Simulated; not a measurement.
# SiC/Be2C/Mg: a contact from a semiconductor to a metal, part 3 of 5

Aim: where the metal's Fermi level sits in the semiconductor's gap in SiC/Be2C/Mg, and what the stack passes. The semiconductor is SiC zinc blende(111), undoped, with its far face capped by hydrogen, and the metal is Mg hcp(0001), with Be2C fluorite(111) between them (whole trilayers). After relaxation the nearest pair at the metal is Mg–Be at 2.93 Å, at a slant. The common net has a side of 3.062 Å, which strains the semiconductor by -1.1 %, the layer between by +0.0 % and the metal by -4.0 %, against typed lattice constants near PBE's. The first steps treat the bulk crystals alone.

PBE DFT, plane waves, PAW files (the session's first sound run).

So far: The structure; The strained electrode, 6 atoms, electrode SiC zinc blende(111); Layer spacing of the electrode, 2 atoms, electrode Mg hcp(0001); Relaxing the interfaces.

### Step 4. Relaxing the interfaces (continued)

The steps of the relaxation:

| step | energy less that of the first step (eV) | largest force component (eV/Å) |
| --- | --- | --- |
| 1 | 0.0000 | 4.3742 |
| 2 | -1.8903 | 3.3106 |
| 3 | -2.9174 | 1.4329 |
| 4 | -3.3180 | 0.6465 |
| 5 | -3.4969 | 0.3067 |
| 6 | -3.5793 | 0.1024 |
| 7 | -3.6068 | 0.0879 |
| 8 | -3.6069 | 0.2030 |
| 9 | -3.6127 | 0.0637 |
| 10 | -3.6133 | 0.0128 |

Forces are held to the 6 operations that the run works with; a distortion that breaks them can't arise in this run.

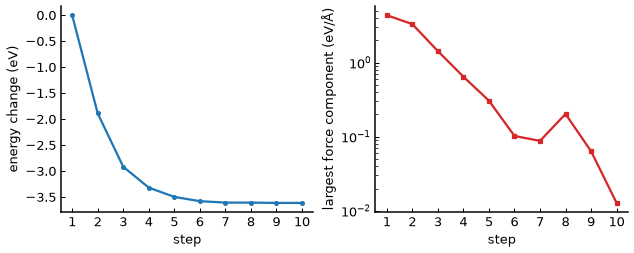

Energy and largest force along the relaxation.

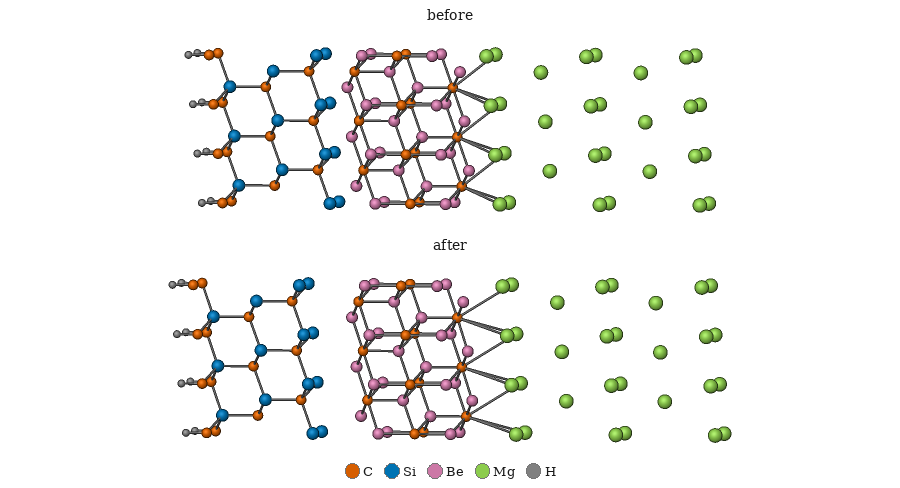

Before and after, at one scale. Bonds to atoms that aren't drawn are left out.

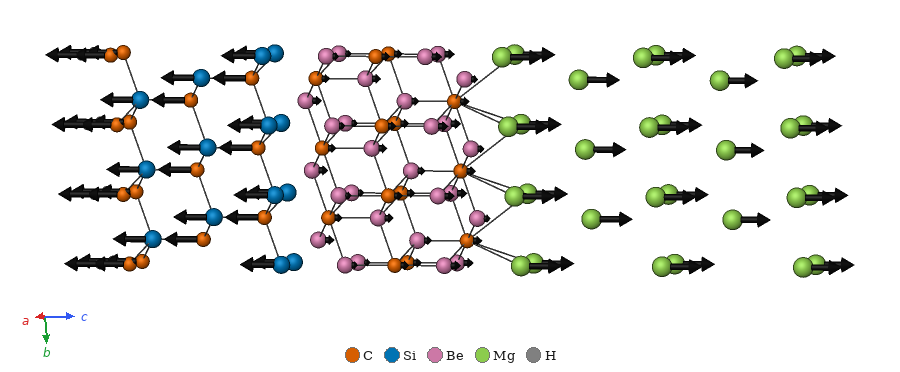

Displacements in the relaxation, exaggerated; the longest in the cell stands for 0.92 Å. Bonds to atoms that aren't drawn are left out. 1×3×1 cells are drawn. Some periodic images of atoms are drawn too.

The atoms that moved most (Å):

| atom | dx | dy | dz | length |
| --- | --- | --- | --- | --- |
| Si6 | 0.000 | 0.000 | -0.916 | 0.916 |
| C5 | 0.000 | 0.000 | -0.903 | 0.903 |
| C3 | 0.000 | 0.000 | -0.897 | 0.897 |
| Si4 | 0.000 | 0.000 | -0.894 | 0.894 |
| Si2 | 0.000 | 0.000 | -0.880 | 0.880 |
| Mg17 | 0.000 | 0.000 | 0.878 | 0.878 |
| Mg16 | 0.000 | 0.000 | 0.865 | 0.865 |
| Mg18 | 0.000 | 0.000 | 0.854 | 0.854 |

This step gave:

```yaml
free_energy: -13604.8831 eV
fermi_energy: 4.544 eV
```

The largest force component on a free atom ends at 0.013 eV/Å. At one or more of this run's solves the program warned of density in the dipole ramp over its bound, where dipole, forces and levels can be off.

### Step 5. T(E) from the semiconductor into the metal, atomic planes in the barrier 6, gap between the electrodes 8.32 Å

This step: PBE DFT, plane waves, PAW files; ballistic transmission by layer matching between semi-infinite leads.

System of this step: SiC/Be2C/Mg. The cell holds 33 atoms: 9 C, 7 Si, 4 Be, 12 Mg and 1 H. Cell: a = 3.062 Å, b = 3.062 Å, c = 68.371 Å, α = 90.0°, β = 90.0°, γ = 120.0°. Regions: left electrode, 14 atoms (7 C and 7 Si); barrier, 6 atoms (4 Be and 2 C); right electrode, 12 atoms (12 Mg). Vacuum lies along c.

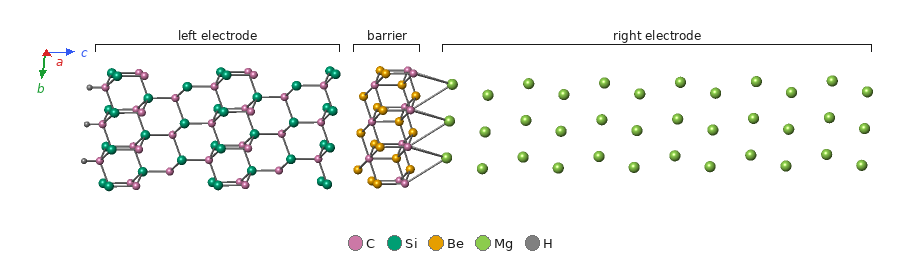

The cell of this step (carbon pink, silicon teal, beryllium orange, magnesium green, hydrogen grey). Bonds to atoms that aren't drawn are left out. 1×3×1 cells are drawn. Some periodic images of atoms are drawn too.

The semiconductor is one lead and the metal the other. The lead's open channels mark its band edges against the Fermi level.

Contents of input.yaml:

```yaml
crystal:
  lattice:
    - [3.062, 0.0, 0.0]
    - [-1.531, 2.6517697864, 0.0]
    - [0.0, 0.0, 68.3707602523]
  atoms:
    - { symbol: C, position: [0.66666667, 0.33333333, 0.1184716971] }
    - { symbol: Si, position: [0.0, 0.0, 0.1278394405] }
    - { symbol: C, position: [0.0, 0.0, 0.1555432185] }
    - { symbol: Si, position: [0.33333333, 0.66666667, 0.1649109619] }
    - { symbol: C, position: [0.33333333, 0.66666667, 0.1926147399] }
    - { symbol: Si, position: [0.66666667, 0.33333333, 0.2019824833] }
    - { symbol: C, position: [0.66666667, 0.33333333, 0.2296862613] }
    - { symbol: Si, position: [0.0, 0.0, 0.2390540047] }
    - { symbol: C, position: [0.0, 0.0, 0.2667577827] }
    - { symbol: Si, position: [0.33333333, 0.66666667, 0.2761255261] }
    - { symbol: C, position: [0.33333333, 0.66666667, 0.3038293041] }
    - { symbol: Si, position: [0.66666667, 0.33333333, 0.3131970475] }
    - { symbol: C, position: [0.66666667, 0.33333333, 0.3410218062] }
    - { symbol: Si, position: [0.0, 0.0, 0.3501603988] }
    - { symbol: Be, position: [0.33333333, 0.66666667, 0.3843337307] }
    - { symbol: C, position: [0.66666667, 0.33333333, 0.3929100621] }
    - { symbol: Be, position: [0.0, 0.0, 0.4012801817] }
    - { symbol: Be, position: [0.66666667, 0.33333333, 0.4206498781] }
    - { symbol: C, position: [0.0, 0.0, 0.4294170348] }
    - { symbol: Be, position: [0.33333333, 0.66666667, 0.4375745264] }
    - { symbol: Mg, position: [0.66666667, 0.33333333, 0.4718216725] }
    - { symbol: Mg, position: [0.33333333, 0.66666667, 0.5110437632] }
    - { symbol: Mg, position: [0.66666667, 0.33333333, 0.5497112556] }
    - { symbol: Mg, position: [0.33333333, 0.66666667, 0.5883674552] }
    - { symbol: Mg, position: [0.66666667, 0.33333333, 0.6270236548] }
    - { symbol: Mg, position: [0.33333333, 0.66666667, 0.6656798544] }
    - { symbol: Mg, position: [0.66666667, 0.33333333, 0.704336054] }
    - { symbol: Mg, position: [0.33333333, 0.66666667, 0.7429922535] }
    - { symbol: Mg, position: [0.66666667, 0.33333333, 0.7816484531] }
    - { symbol: Mg, position: [0.33333333, 0.66666667, 0.8203046527] }
    - { symbol: Mg, position: [0.66666667, 0.33333333, 0.8589608523] }
    - { symbol: Mg, position: [0.33333333, 0.66666667, 0.8976170519] }
    - { symbol: H, position: [0.66666667, 0.33333333, 0.1023829481] }
kpoints:
  mp_grid: { grid: [12, 12, 1] }
scf:
  occupations: { method: fermi_dirac, width: 0.1 }
  max_iter: 150
hamiltonian:
  xc: pbe
efield:
  axis: 3
  dipole_correction: true
output:
  transmission:
    kmesh: [18, 18]
    e_range: [-2.5, 2.5]
    de: 0.05
    leads: [[5, 7], [26, 28]]
  dos: { projected: true, e_range: [-6, 5], de: 0.05 }
  write_potential: true
  write_density: true
  volumetric_format: npy
  elf: true
```

On the command line:

```bash
> dft run input.yaml --threads 4 --pin off --max-ram 10240MiB --backend cpu --events-out ev --progress --plain --runs-dir out
```

Numbers of over 12 decimals in the logs are rounded to 6 here.

What it wrote:

```text
[...]
Crystal: 33 atoms, lattice volume = 555.151 Å³
Basis set: ecut = 420 eV, 10801 PW (Γ)
Bands: 130, of which v1, the nominal top of the filled ones, is band 97 counted from 1 (96 counted from 0)
Symmetry: 6 space group operations
[...]
k-points: 19 of 144 (time reversal used)
[...]
SCF iter   1: F=—  HF=-30182.893924 eV  |F-HF|=—  |Δ(HF+E_count)|=         —  Δρ=3.52e-3  dr2=2.54e0  ethr=1.77e-3  p=-0.084 e·Å  D=-2.75e-2 V/Å  ΔV_dip=1.88 eV  dr2_dipole=1.95e-1  V_vac-E_F(+/−)=3.72/1.90 eV  ⟨swp⟩=10.3  Hψ=13349  notcnv=0  defer=191
[...]
SCF iter  13: F=-30182.804840 eV  HF=-30182.804840 eV  |F-HF|=4.82e-8  |Δ(HF+E_count)|=   7.11e-9  Δρ=1.23e-6  dr2=5.30e-8  ethr=5.18e-11  p=-0.018 e·Å  D=-6.00e-3 V/Å  ΔV_dip=0.41 eV  dr2_dipole=2.13e-9  V_vac-E_F(+/−)=3.63/3.27 eV  ⟨swp⟩=20.6  Hψ=11676  notcnv=0
[...]
SCF 1 converged in 13 iterations: F = -30182.804840 eV  dr2 = 5.30e-8
[...]
transmission: 197 of 1961 steps passed
transmission: 393 of 1961 steps passed
[...]
transmission: 1961 of 1961 steps passed
WARN: The output density's exchange-correlation potential varies sharply where the density is thin. Do not read a vacuum level from v_tot or v_xc, or from such a field of the output density. On a cell that repeats whose density bears no net charge and no dipole along the vacuum's axis use v_es (v_loc + v_h of the components); under efield.dipole_correction with no amplitude use v_es + v_field, which holds any externa [...]
SCF converged after 13 iterations
Free energy (F): -30182.804840 eV
[...]
Internal energy: -30182.567468 eV  (E = F + TS)
E sigma→0 (E₀):  -30182.686154 eV
Entropy (-TS):   -0.237372 eV (-7.193 meV/atom)
Fermi energy:    5.602332 eV
Dipole field:    D = -0.006034 V/Å  (p = -0.018512 e·Å, saw-weighted, corrected)
Work function:   Φ+ = 3.6316 eV (in doubt: plateau slope 3.7e-1 eV/Å)   Φ− = 3.2717 eV
[...]
--- Band table (eV; the first three rows and the last of 19) ---
  k-point 0: bands = [... 93 lower, 4.8075, 4.8075, 4.9188, 5.5327, 5.5327, 5.6798, 6.3906, 6.9689, ... 29 higher]
  k-point 1: bands = [... 93 lower, 4.5570, 4.7275, 4.9892, 5.0632, 5.3360, 5.7995, 6.4814, 7.0351, ... 29 higher]
  k-point 2: bands = [... 93 lower, 4.3085, 4.4959, 4.6697, 4.8148, 5.3966, 6.1287, 6.6506, 7.2429, ... 29 higher]
  k-point 18: bands = [... 93 lower, 5.5595, 5.5891, 5.6317, 5.7170, 5.7505, 5.8802, 5.8965, 5.9104, ... 29 higher]
--- Transmission ---
  basis      : 73 plane waves across, 53 finite elements along
  points     : 37, standing for a mesh of 18 x 18
  energies   : 101 from -2.500000 to 2.500000 eV about the Fermi level, 0.050000 eV apart; the leads are filled to 0.000000 eV, and channels, transmission and decay are at 0.000000 eV
  crystal 0  : C1Si1, at the sites [5, 7], period 2.5346 Å, over 17.74 Å; its Hamiltonian steps by up to 12.5 meV
    offset         : up to 0.0000 Å between an atom of the period and one for which it stands
    channels       : 0.000000e0 a spin
    conductance    : none, the energies end too early or step too widely for 300 K: set another output.transmission.e_range or a lower de, or, where they end at an eighth of basis.ecutwfc, a higher one
    slowest decay  : 0.1669 /Å at (0.5000, 0.0000)
  crystal 1  : Mg2, at the sites [26, 28], period 5.2859 Å, over 29.07 Å; its Hamiltonian steps by up to 6.3 meV
[...]
channels       : 9.290123e-1 a spin
[...]
slowest decay  : 0.0158 /Å at (0.2778, 0.0556)
  junction   : crystal 0 to crystal 1, 16.97 to 43.49 Å
    transmission   : 0.000000e0 a spin
[...]
```

Elapsed: 3.2 min, on 4 threads of Arm Neoverse V1, shared host; peak memory 2.6 GiB; 12 min of CPU time.

This step gave:

```
free energy                                         : -30182.8048 eV
Fermi energy                                        : 5.602 eV
level to which the leads are filled                 : 0 eV from the Fermi level
transmission at the Fermi level (a spin, zone mean) : 0
channels of the lower lead                          : 0
channels of the upper lead                          : 0.9290
potential step in the lower lead                    : 12.5 meV
potential step in the upper lead                    : 6.3 meV
```

One spin. Table of transmission, zone mean by energy, zero at the Fermi level:

| energy (eV) | transmission, zone mean |
| --- | --- |
| -2.500 | 0.324 |
| -2.250 | 0.379 |
| -2.000 | 0.298 |
| -1.500 | 0.119 |
| -1.000 | 0.00541 |
| -0.500 | 0 |
| 0.000 | 0 |
| 0.500 | 4.4e-4 |
| 1.000 | 0.0128 |
| 1.500 | 0.0242 |
| 2.000 | 0.0515 |
| 2.500 | 0.0766 |

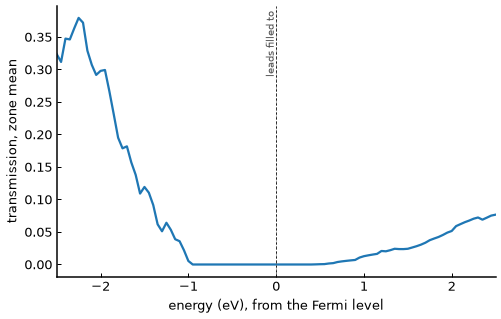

Transmission, zone mean, plotted against energy.

One spin. The open channels, zone mean by energy, zero at the Fermi level:

| energy (eV) | lower lead | upper lead |
| --- | --- | --- |
| -2.5000 | 1.48 | 0.818 |
| -2.2500 | 1.34 | 0.873 |
| -2.0000 | 1.07 | 0.898 |
| -1.7500 | 0.75 | 0.910 |
| -1.5000 | 0.491 | 0.910 |
| -1.2500 | 0.306 | 0.985 |
| -1.0000 | 0.0617 | 1.04 |
| -0.7500 | 0 | 0.929 |
| -0.5000 | 0 | 0.799 |
| -0.2500 | 0 | 0.799 |
| 0.0000 | 0 | 0.929 |
| 0.2500 | 0 | 0.929 |
| 0.5000 | 0.00926 | 1.01 |
| 0.7500 | 0.0648 | 1.34 |
| 1.0000 | 0.120 | 1.29 |
| 1.2500 | 0.176 | 1.25 |
| 1.5000 | 0.213 | 1.29 |
| 1.7500 | 0.343 | 1.27 |
| 2.0000 | 0.361 | 1.24 |
| 2.2500 | 0.509 | 1.37 |
| 2.5000 | 0.602 | 1.50 |

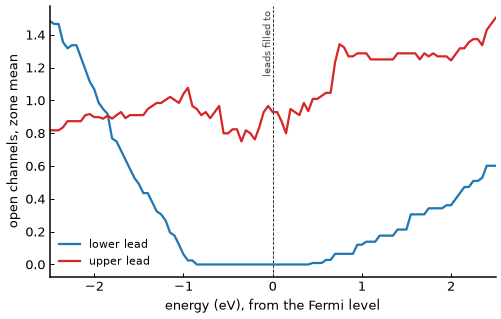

Open channels, zone mean, plotted against energy.

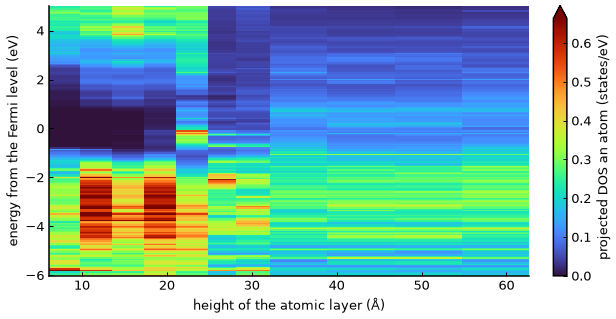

Projected DOS an atom over height of the atomic layer and energy from the Fermi level. Layers: H C Si C Si C Si C Si C Si C Si C Si Be C Be Be C Be Mg Mg Mg Mg Mg Mg Mg Mg Mg Mg Mg Mg; projections on atoms miss part of the total, and the computed bands can run out at the top of the range; a column is the mean of 3 neighbouring layers, the last of those left over.

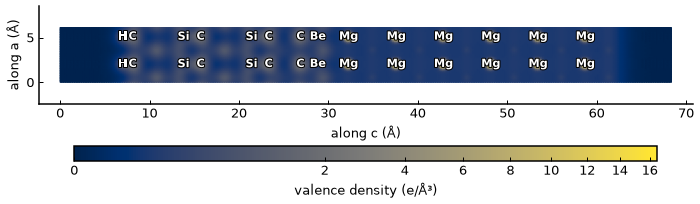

Valence density in the ca plane at fractional y = 0.333, with atoms of C and Si and Be and Mg and H within 0.2 Å of it. It is the smooth field of the valence electrons, not physical close to the nuclei. The colour scale is stretched toward low values.

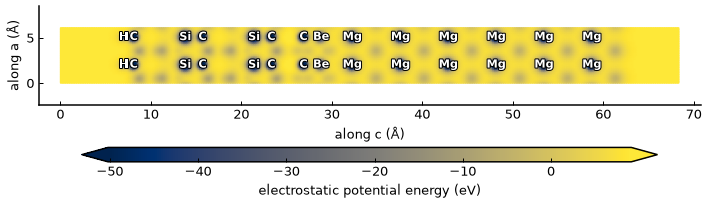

Electrostatic potential energy in the ca plane at fractional y = 0.333, with atoms of C and Si and Be and Mg and H within 0.2 Å of it. With pseudopotentials it is smooth inside the atoms' cores, unlike the true potential.

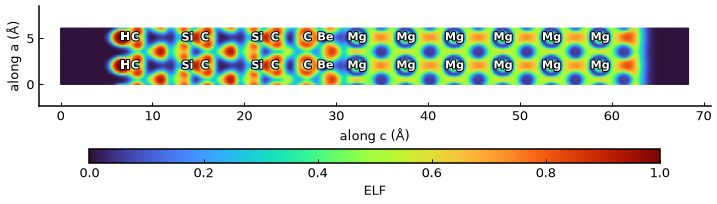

ELF in the ca plane at fractional y = 0.333, with atoms of C and Si and Be and Mg and H within 0.2 Å of it. It is the smooth field of the valence electrons, not physical close to the nuclei.

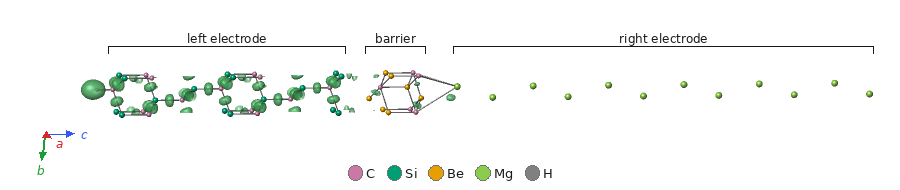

Surface of ELF = 0.85. Bonds to atoms that aren't drawn are left out. H lies hidden behind other atoms in this view.

The semiconductor's channels close between -0.90 and +0.45 eV. In the worse lead the potential repeats within 12 meV, which the program lets pass. At one or more of this run's solves the program warned of density in the dipole ramp over its bound, where dipole, forces and levels can be off.

(Continued in part 4 of 5.)

[Logs are printed without paths, hosts, clocks, repeated set-up lines and the standing remarks that a program may print on its own settings, such as how far it seeks lower states.]

[Hosts, paths, dates, database ids (printed as entryN), source tags and the programs' standing remarks are cut or masked in the printed files.]
